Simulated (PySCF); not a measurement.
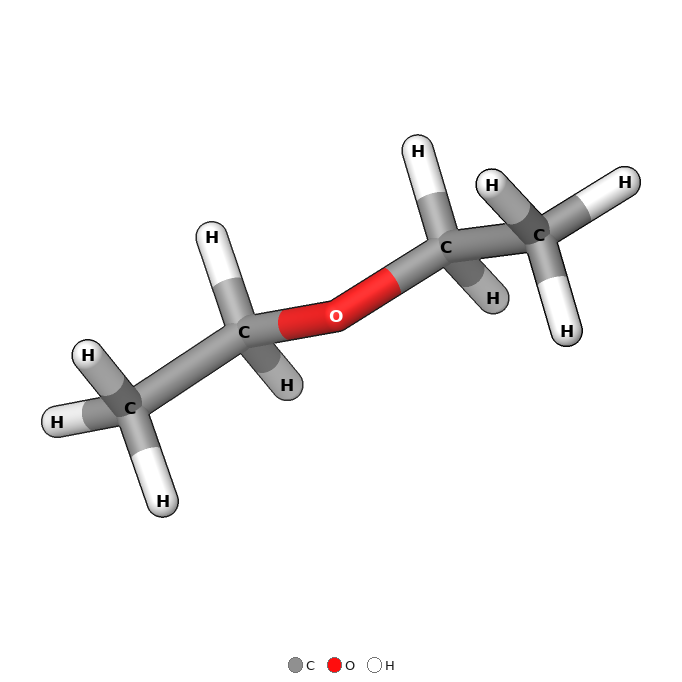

The geometry was computed by an optimisation with GFN2-xTB. No frequency run is at hand to confirm it as a minimum. Level of theory: CAM-B3LYP/def2-SVPD, gas phase (PySCF 2.14.0). Excitations: vertical, linear response.

> Estimate the brightest of the 8 lowest singlets.

9.47 eV.

> Estimate the dipole moment.

1.18 D.

> Give the mean static polarisability at this level.

57.1 bohr³.

> Give the lowest vertical singlet excitation at this level.

7.15 eV.

Timing: the TDDFT CAM-B3LYP/def2-SVPD run behind this (15 atoms in its input) took 20 s (wall time) on one thread (processor not recorded).
